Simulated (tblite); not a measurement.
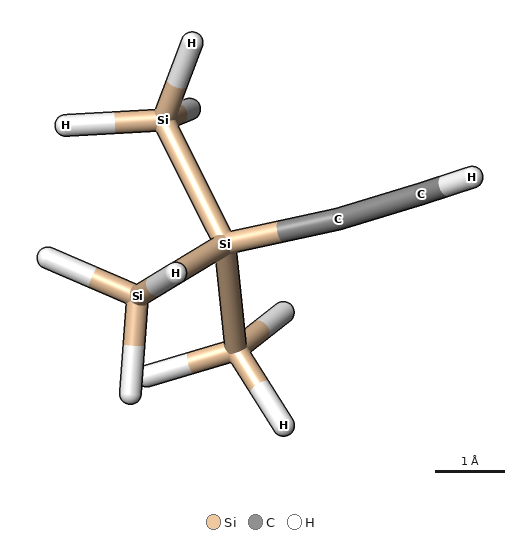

**Figure 1.** The structure as given in the input (stick view, seen at a tilt). Bond lengths as drawn: C–C 1.48 Å, C–H 1.03 Å, C–Si 1.83 Å, H–Si 1.41 to 1.44 Å and Si–Si 2.20 to 2.24 Å.

## Geometry relaxation, with input and output: C2H10Si4

- system: C2H10Si4
- method: GFN2-xTB geometry optimisation, gas phase (tblite 0.8.0)

## Input
```
{"job": {"kind": "relax", "xc": "GFN2-xTB", "basis": "xTB"}, "charge": 0, "multiplicity": 1}
Si     1.254292     2.873023     1.515247
Si     0.382603     1.051636     0.640080
Si     0.165606    -0.509654     2.230577
Si    -1.618130     1.498805    -0.200210
C      1.464713     0.383637    -0.680561
C      2.464259    -0.256758    -1.558716
H      0.826892     3.026972     2.872438
H      0.857045     4.006604     0.770365
H      2.681846     2.766354     1.498288
H      0.225339     0.115740     3.524628
H      1.201690    -1.468708     2.118957
H     -1.108730    -1.151561     2.091168
H     -2.119172     0.371681    -0.875887
H     -1.504679     2.603550    -1.112815
H     -2.510385     1.890448     0.847592
H      3.189406    -0.809941    -2.035878
```

The first line tells a small driver script what to run in tblite; the rest is the geometry in Å.

Command:
```bash
OMP_NUM_THREADS=1 python <driver script> task.json out
```

## Log
```
step      E/eV     max force
  0    -437.28874   13.595
  1    -439.37742    5.057
  2    -439.66367    2.547
  3    -439.89379    2.215
  4    -439.94523    0.461
  5    -439.96663    0.513
  6    -440.01163    0.811
  7    -440.05433    0.783
  8    -440.09922    0.515
  9    -440.13154    0.354
 10    -440.15081    0.460
 11    -440.16037    0.391
 12    -440.17184    0.255
 13    -440.18012    0.158
 14    -440.18435    0.194
 15    -440.18686    0.131
 16    -440.18922    0.175
 17    -440.19190    0.170
 18    -440.19423    0.136
 19    -440.19552    0.094
 20    -440.19621    0.067
 21    -440.19693    0.086
 22    -440.19824    0.161
 23    -440.20042    0.219
 24    -440.20325    0.219
 25    -440.20595    0.163
 26    -440.20832    0.125
 27    -440.21055    0.156
 28    -440.21271    0.151
 29    -440.21495    0.167
 30    -440.21728    0.187
 31    -440.21991    0.210
 32    -440.22254    0.183
 33    -440.22410    0.088
 34    -440.22471    0.065
 35    -440.22508    0.056
 36    -440.22559    0.090
 37    -440.22633    0.108
 38    -440.22703    0.079
 39    -440.22735    0.036
 40    -440.22741    0.012
 41    -440.22742    0.010
 42    -440.22743    0.010
 43    -440.22746    0.020
 44    -440.22752    0.030
 45    -440.22760    0.034
 46    -440.22770    0.027
 47    -440.22776    0.014
 48    -440.22780    0.014
 49    -440.22784    0.022
 50    -440.22791    0.034
 51    -440.22802    0.038
 52    -440.22812    0.028
 53    -440.22818    0.013
 54    -440.22821    0.012
 55    -440.22824    0.014
 56    -440.22831    0.022
 57    -440.22843    0.029
 58    -440.22858    0.031
 59    -440.22868    0.023
 60    -440.22874    0.013
 61    -440.22876    0.015
 62    -440.22879    0.013
 63    -440.22882    0.017
 64    -440.22885    0.020
 65    -440.22888    0.040
 66    -440.22889    0.048
 67    -440.22891    0.009
 68    -440.22892    0.009
 69    -440.22892    0.006
```

## Trajectory as extended XYZ (Å, eV, eV/Å), 14 of the 36 frames kept, from step=0 to step=69
```
16
Properties=species:S:1:pos:R:3:forces:R:3 step=0 energy=-437.28874
Si    1.2543    2.8730    1.5152    0.9180   0.7450   0.5320
Si    0.3826    1.0516    0.6401    0.7610  -1.1340  -1.0640
Si    0.1656   -0.5097    2.2306   -0.1520  -0.3060   0.3960
Si   -1.6181    1.4988   -0.2002   -0.5410   0.7410  -0.4430
C     1.4647    0.3836   -0.6806    8.6800  -5.6040  -7.4950
C     2.4643   -0.2568   -1.5587   -9.1560   5.9210   8.1200
H     0.8269    3.0270    2.8724   -0.1710   0.1760   0.6770
H     0.8570    4.0066    0.7704   -0.2330   0.9900  -0.4740
H     2.6818    2.7664    1.4983    0.6350   0.1270   0.0850
H     0.2253    0.1157    3.5246    0.0090   0.1130   0.5410
H     1.2017   -1.4687    2.1190    0.6210  -0.7300   0.0900
H    -1.1087   -1.1516    2.0912   -0.5230  -0.3730   0.0570
H    -2.1192    0.3717   -0.8759   -0.6240  -0.9070  -0.6160
H    -1.5047    2.6035   -1.1128   -0.1360   0.3980  -0.3880
H    -2.5104    1.8904    0.8476   -0.5470   0.1680   0.4590
H     3.1894   -0.8099   -2.0359    0.4580  -0.3260  -0.4760
16
Properties=species:S:1:pos:R:3:forces:R:3 step=6 energy=-440.01163
Si    1.3029    2.9082    1.5150    0.2330   0.1170   0.0340
Si    0.4552    0.9947    0.5433   -0.4580   0.2300   0.5570
Si    0.1741   -0.5530    2.2439    0.0140  -0.0920   0.0220
Si   -1.6474    1.5103   -0.2479   -0.0840   0.1180  -0.1790
C     1.5775    0.3089   -0.7378   -0.1150   0.0750   0.1630
C     2.3889   -0.2355   -1.4335    0.5700  -0.4240  -0.3920
H     0.8232    3.0474    2.9089    0.1350   0.0290  -0.2740
H     0.8558    4.0843    0.7572    0.1490   0.0230   0.1460
H     2.7670    2.8054    1.5198   -0.0820   0.2450   0.0950
H     0.2241    0.1100    3.5623   -0.0010  -0.1880  -0.1630
H     1.2411   -1.5443    2.1523   -0.0770  -0.1450   0.1920
H    -1.1447   -1.1921    2.1119    0.1670  -0.0530   0.1160
H    -2.1894    0.3315   -0.9220   -0.2000   0.1280  -0.0700
H    -1.5406    2.6540   -1.1663   -0.2180  -0.1340   0.0160
H    -2.5444    1.8969    0.8637    0.1290  -0.0870  -0.2490
H     3.1094   -0.7349   -2.0255   -0.1620   0.1560  -0.0140
16
Properties=species:S:1:pos:R:3:forces:R:3 step=10 energy=-440.15081
Si    1.3727    2.9470    1.4965   -0.0670  -0.0630  -0.0340
Si    0.4171    1.0181    0.5872    0.2150  -0.1660  -0.1470
Si    0.1962   -0.6168    2.2466   -0.0050   0.0430  -0.0280
Si   -1.6762    1.5122   -0.3265    0.1020  -0.0600   0.0510
C     1.5953    0.2912   -0.6863    0.0470  -0.0940   0.0860
C     2.4043   -0.2736   -1.3847   -0.3180   0.3250   0.0700
H     0.8596    3.0753    2.8672    0.0810   0.0250  -0.0030
H     0.9044    4.1498    0.7943    0.1670  -0.0250   0.0190
H     2.8364    2.9117    1.5658   -0.0960   0.1180  -0.0200
H     0.2239    0.0524    3.5540    0.0500  -0.0790   0.0040
H     1.2436   -1.6452    2.2390   -0.1590   0.0450   0.0440
H    -1.1293   -1.2461    2.1635    0.1220  -0.0870   0.0060
H    -2.3018    0.3529   -0.9748    0.0090   0.1700  -0.0570
H    -1.6350    2.6737   -1.2227   -0.0870  -0.1360  -0.0340
H    -2.5390    1.8792    0.8065   -0.0170   0.0020  -0.0770
H     3.0804   -0.6897   -2.0804   -0.0430  -0.0190   0.1200
16
Properties=species:S:1:pos:R:3:forces:R:3 step=16 energy=-440.18922
Si    1.3767    2.9408    1.4866    0.0640   0.1340   0.0920
Si    0.4209    1.0114    0.5988   -0.0160  -0.0130   0.0370
Si    0.1979   -0.6219    2.2466   -0.0340  -0.0720   0.1150
Si   -1.6577    1.5020   -0.3337   -0.1370   0.0500  -0.0430
C     1.5921    0.2801   -0.6458    0.0030   0.0090  -0.0420
C     2.3784   -0.2371   -1.3973   -0.0260   0.0270  -0.0060
H     0.8860    3.0866    2.8634    0.0200  -0.0070   0.0010
H     0.9567    4.1660    0.7987    0.0380  -0.0270  -0.0440
H     2.8385    2.9669    1.5697   -0.0330  -0.0110  -0.0400
H     0.2381    0.0237    3.5623    0.0180  -0.0050   0.0320
H     1.2163   -1.6709    2.2695   -0.0020   0.0020  -0.0240
H    -1.1057   -1.2883    2.1741    0.0090  -0.0340  -0.0240
H    -2.3285    0.3905   -1.0102    0.0510  -0.0030  -0.0380
H    -1.6756    2.6463   -1.2508    0.0430  -0.0580  -0.0130
H    -2.5423    1.8762    0.7793    0.0150  -0.0020  -0.0060
H     3.0608   -0.6805   -2.0658   -0.0110   0.0100   0.0020
16
Properties=species:S:1:pos:R:3:forces:R:3 step=22 energy=-440.19824
Si    1.3843    2.9573    1.4973    0.0000  -0.0890  -0.0410
Si    0.4151    1.0102    0.6184   -0.1100   0.0890   0.0750
Si    0.1917   -0.6358    2.2699    0.0090   0.0510  -0.0470
Si   -1.6707    1.5016   -0.3408    0.1020  -0.0060   0.0120
C     1.5788    0.2903   -0.6395   -0.0350   0.0280   0.0150
C     2.3614   -0.2195   -1.3989    0.0540  -0.0430  -0.0460
H     0.9007    3.0959    2.8752    0.0150   0.0420   0.0120
H     0.9830    4.1693    0.7803   -0.0150   0.0110  -0.0130
H     2.8452    2.9781    1.5575    0.0110  -0.0230  -0.0040
H     0.2463    0.0090    3.5849   -0.0170  -0.0280   0.0360
H     1.2112   -1.6805    2.2706    0.0450  -0.0260  -0.0050
H    -1.1007   -1.3171    2.1729   -0.0280  -0.0140   0.0190
H    -2.3203    0.3923   -1.0383    0.0130  -0.0300  -0.0020
H    -1.6697    2.6306   -1.2746    0.0300  -0.0090   0.0090
H    -2.5499    1.8783    0.7734   -0.0300   0.0020  -0.0270
H     3.0463   -0.6681   -2.0631   -0.0460   0.0440   0.0080
16
Properties=species:S:1:pos:R:3:forces:R:3 step=26 energy=-440.20832
Si    1.3931    2.9562    1.4995    0.0340   0.0570   0.0220
Si    0.3897    1.0194    0.6658   -0.0060   0.0420  -0.1040
Si    0.1878   -0.6429    2.2881    0.0020  -0.0640   0.0380
Si   -1.6624    1.4935   -0.3485   -0.0340   0.0100  -0.0230
C     1.5338    0.3314   -0.6326    0.0480  -0.0790   0.0660
C     2.3241   -0.1980   -1.3720   -0.0720   0.0990  -0.0250
H     0.9375    3.1390    2.8851    0.0260   0.0390  -0.0440
H     1.0095    4.1583    0.7515   -0.0260  -0.0220   0.0260
H     2.8559    2.9629    1.5325   -0.0020  -0.0440   0.0080
H     0.2419   -0.0441    3.6245   -0.0170   0.0030   0.0270
H     1.2151   -1.6793    2.2602    0.0710  -0.0200  -0.0170
H    -1.0903   -1.3498    2.1864   -0.0510   0.0060   0.0070
H    -2.2797    0.3747   -1.0686    0.0250   0.0240   0.0620
H    -1.6255    2.6077   -1.3023    0.0130  -0.0220   0.0550
H    -2.5757    1.8811    0.7394   -0.0100  -0.0160  -0.1050
H     2.9977   -0.6183   -2.0636   -0.0020  -0.0130   0.0070
16
Properties=species:S:1:pos:R:3:forces:R:3 step=32 energy=-440.22254
Si    1.4176    2.9698    1.5041    0.0070  -0.0640  -0.0070
Si    0.3560    1.0360    0.7246   -0.0740   0.0050   0.1670
Si    0.1854   -0.6763    2.3232   -0.0100   0.0700  -0.0360
Si   -1.6575    1.4837   -0.3689    0.0730   0.0360   0.0200
C     1.4863    0.3529   -0.5749    0.0700  -0.0540  -0.0210
C     2.2535   -0.1285   -1.3667    0.0700  -0.0490  -0.0660
H     1.0048    3.2290    2.8858    0.0020   0.0220   0.0320
H     1.0332    4.1440    0.7207    0.0000   0.0460  -0.0160
H     2.8807    2.9170    1.5019   -0.0290  -0.0110  -0.0010
H     0.2262   -0.1282    3.6837    0.0140   0.0050  -0.0130
H     1.2475   -1.6788    2.2388   -0.0110   0.0100   0.0010
H    -1.0904   -1.3907    2.2133    0.0110  -0.0090  -0.0130
H    -2.2184    0.3446   -1.0894   -0.0250  -0.0510  -0.0240
H    -1.5566    2.5832   -1.3302   -0.0100   0.0070  -0.0010
H    -2.6377    1.8826    0.6423   -0.0820   0.0250   0.0100
H     2.9219   -0.5485   -2.0630   -0.0060   0.0140  -0.0330
16
Properties=species:S:1:pos:R:3:forces:R:3 step=38 energy=-440.22703
Si    1.4163    2.9688    1.5077   -0.0220   0.0260   0.0050
Si    0.3515    1.0339    0.7429    0.0540  -0.0200  -0.0540
Si    0.1812   -0.6742    2.3284    0.0090  -0.0360   0.0290
Si   -1.6545    1.4851   -0.3644   -0.0470  -0.0220   0.0020
C     1.4960    0.3393   -0.5550    0.0070  -0.0050  -0.0020
C     2.2510   -0.1264   -1.3697   -0.0420   0.0280   0.0420
H     1.0197    3.2533    2.8915    0.0020  -0.0020  -0.0050
H     1.0390    4.1456    0.7176    0.0120  -0.0160   0.0120
H     2.8768    2.9000    1.4959    0.0100  -0.0070  -0.0010
H     0.2288   -0.1367    3.6930   -0.0020   0.0010  -0.0170
H     1.2494   -1.6713    2.2336   -0.0250   0.0210   0.0070
H    -1.0885   -1.3994    2.2111    0.0160   0.0070   0.0010
H    -2.2059    0.3363   -1.0876    0.0170   0.0170   0.0130
H    -1.5462    2.5797   -1.3301    0.0050   0.0050  -0.0070
H    -2.6717    1.8891    0.6148    0.0100  -0.0030  -0.0170
H     2.9097   -0.5312   -2.0844   -0.0040   0.0040  -0.0090
16
Properties=species:S:1:pos:R:3:forces:R:3 step=44 energy=-440.22752
Si    1.4172    2.9697    1.5098    0.0040   0.0050  -0.0030
Si    0.3492    1.0347    0.7494   -0.0040  -0.0060   0.0010
Si    0.1815   -0.6773    2.3340   -0.0040   0.0070  -0.0090
Si   -1.6557    1.4827   -0.3656    0.0120  -0.0040  -0.0070
C     1.4909    0.3419   -0.5479   -0.0160   0.0130   0.0150
C     2.2413   -0.1166   -1.3696    0.0180  -0.0150  -0.0190
H     1.0281    3.2637    2.8928   -0.0040  -0.0030   0.0070
H     1.0464    4.1438    0.7149    0.0030   0.0010   0.0030
H     2.8778    2.8915    1.4921    0.0000  -0.0050   0.0040
H     0.2267   -0.1438    3.6985    0.0010   0.0130   0.0090
H     1.2499   -1.6705    2.2350    0.0070  -0.0060   0.0070
H    -1.0852   -1.4048    2.2143   -0.0060  -0.0020  -0.0010
H    -2.1948    0.3312   -1.0904    0.0010  -0.0030   0.0010
H    -1.5363    2.5747   -1.3339    0.0000  -0.0010  -0.0020
H    -2.6811    1.8901    0.6004   -0.0100   0.0020   0.0070
H     2.8967   -0.5192   -2.0885   -0.0020   0.0050  -0.0100
16
Properties=species:S:1:pos:R:3:forces:R:3 step=48 energy=-440.22780
Si    1.4162    2.9684    1.5119    0.0020  -0.0010   0.0000
Si    0.3494    1.0343    0.7462    0.0080  -0.0050   0.0040
Si    0.1840   -0.6747    2.3334   -0.0050  -0.0070   0.0100
Si   -1.6568    1.4802   -0.3666    0.0080   0.0010   0.0030
C     1.4931    0.3423   -0.5497   -0.0010   0.0030  -0.0130
C     2.2406   -0.1143   -1.3756   -0.0090   0.0000  -0.0020
H     1.0233    3.2574    2.8953    0.0000  -0.0010  -0.0020
H     1.0537    4.1469    0.7199   -0.0020   0.0000   0.0030
H     2.8764    2.8843    1.4965    0.0050  -0.0030   0.0080
H     0.2245   -0.1287    3.6940    0.0020   0.0020   0.0010
H     1.2478   -1.6752    2.2491    0.0040   0.0130   0.0030
H    -1.0826   -1.4031    2.2154   -0.0080   0.0020  -0.0010
H    -2.1904    0.3247   -1.0896   -0.0040   0.0090   0.0030
H    -1.5354    2.5729   -1.3339   -0.0040  -0.0060  -0.0070
H    -2.6827    1.8909    0.5992    0.0020  -0.0100  -0.0070
H     2.8914   -0.5142   -2.1003    0.0030   0.0040  -0.0030
16
Properties=species:S:1:pos:R:3:forces:R:3 step=54 energy=-440.22821
Si    1.4188    2.9653    1.5152    0.0040  -0.0020   0.0030
Si    0.3514    1.0317    0.7499    0.0000   0.0020  -0.0070
Si    0.1835   -0.6752    2.3398   -0.0020   0.0100  -0.0030
Si   -1.6517    1.4763   -0.3680   -0.0050  -0.0030  -0.0070
C     1.4887    0.3487   -0.5560   -0.0030  -0.0060   0.0030
C     2.2304   -0.1058   -1.3880    0.0060   0.0010  -0.0060
H     1.0213    3.2531    2.8973    0.0010   0.0010   0.0040
H     1.0651    4.1490    0.7263    0.0020  -0.0100   0.0020
H     2.8784    2.8699    1.5060    0.0030   0.0040   0.0070
H     0.2207   -0.1127    3.6935   -0.0050  -0.0060   0.0100
H     1.2502   -1.6736    2.2696    0.0000   0.0090  -0.0020
H    -1.0836   -1.4026    2.2192    0.0010   0.0010   0.0050
H    -2.1825    0.3190   -1.0893   -0.0020  -0.0050  -0.0040
H    -1.5314    2.5638   -1.3411    0.0010   0.0010  -0.0040
H    -2.6865    1.8852    0.5878   -0.0010   0.0000   0.0080
H     2.8797   -0.5002   -2.1170    0.0000   0.0000  -0.0080
16
Properties=species:S:1:pos:R:3:forces:R:3 step=60 energy=-440.22874
Si    1.4252    2.9563    1.5242   -0.0010  -0.0010   0.0000
Si    0.3549    1.0304    0.7434   -0.0100  -0.0080   0.0010
Si    0.1809   -0.6636    2.3471    0.0020  -0.0020   0.0070
Si   -1.6512    1.4699   -0.3744    0.0040  -0.0050   0.0000
C     1.4862    0.3464   -0.5680    0.0070   0.0010   0.0040
C     2.2244   -0.0955   -1.4101   -0.0070  -0.0020   0.0030
H     1.0166    3.2437    2.9032   -0.0010  -0.0060   0.0050
H     1.0804    4.1430    0.7376    0.0020   0.0040  -0.0100
H     2.8846    2.8584    1.5289    0.0050   0.0010   0.0030
H     0.2101   -0.0947    3.6989   -0.0080   0.0040  -0.0030
H     1.2521   -1.6583    2.2953    0.0000   0.0050  -0.0100
H    -1.0830   -1.3974    2.2291    0.0060   0.0040  -0.0010
H    -2.1794    0.3086   -1.0920    0.0000  -0.0010  -0.0010
H    -1.5303    2.5526   -1.3533   -0.0070  -0.0020   0.0080
H    -2.6865    1.8762    0.5832    0.0110   0.0040  -0.0070
H     2.8675   -0.4841   -2.1478   -0.0020   0.0040   0.0000
16
Properties=species:S:1:pos:R:3:forces:R:3 step=64 energy=-440.22885
Si    1.4263    2.9549    1.5255    0.0000   0.0000  -0.0020
Si    0.3534    1.0289    0.7437    0.0150   0.0100   0.0080
Si    0.1810   -0.6621    2.3498   -0.0010   0.0020  -0.0040
Si   -1.6501    1.4673   -0.3759   -0.0010  -0.0010  -0.0020
C     1.4860    0.3471   -0.5676    0.0040  -0.0020   0.0010
C     2.2211   -0.0933   -1.4133   -0.0040   0.0000   0.0060
H     1.0165    3.2414    2.9051    0.0010  -0.0050  -0.0090
H     1.0842    4.1421    0.7367    0.0050  -0.0080   0.0020
H     2.8864    2.8562    1.5328   -0.0100   0.0000   0.0020
H     0.2062   -0.0917    3.7004   -0.0030   0.0060   0.0060
H     1.2531   -1.6550    2.2967    0.0080  -0.0010  -0.0050
H    -1.0816   -1.3966    2.2309   -0.0060  -0.0050  -0.0010
H    -2.1781    0.3061   -1.0932   -0.0030  -0.0050  -0.0030
H    -1.5308    2.5502   -1.3540   -0.0020   0.0040  -0.0020
H    -2.6849    1.8760    0.5802    0.0000   0.0030   0.0030
H     2.8638   -0.4796   -2.1525   -0.0030   0.0020   0.0000
16
Properties=species:S:1:pos:R:3:forces:R:3 step=69 energy=-440.22892
Si    1.4272    2.9536    1.5264    0.0010  -0.0010   0.0000
Si    0.3547    1.0291    0.7442   -0.0020   0.0010   0.0000
Si    0.1806   -0.6605    2.3514   -0.0010  -0.0010   0.0000
Si   -1.6494    1.4653   -0.3772    0.0000   0.0020   0.0010
C     1.4865    0.3471   -0.5676   -0.0020   0.0010   0.0050
C     2.2192   -0.0923   -1.4157    0.0040   0.0000  -0.0020
H     1.0159    3.2385    2.9054   -0.0030  -0.0010  -0.0020
H     1.0876    4.1403    0.7370    0.0010   0.0010  -0.0020
H     2.8866    2.8545    1.5369    0.0010  -0.0010   0.0010
H     0.2031   -0.0880    3.7018    0.0000  -0.0010  -0.0030
H     1.2547   -1.6518    2.2979    0.0010   0.0030   0.0000
H    -1.0815   -1.3963    2.2320    0.0010  -0.0030  -0.0010
H    -2.1781    0.3037   -1.0941    0.0010   0.0010   0.0020
H    -1.5318    2.5489   -1.3551    0.0000  -0.0010  -0.0010
H    -2.6837    1.8757    0.5791    0.0010  -0.0010   0.0010
H     2.8610   -0.4761   -2.1571   -0.0040   0.0000   0.0010
```

## Results in brief

```csv
quantity,value
outcome,converged
total energy,−440.2289 eV
hardware,"1 CPU thread, shared host"
wall time,1.3 s
peak memory,0.18 GiB
```

Hardware: one thread of AMD EPYC 9R45. The machine was shared with other jobs.
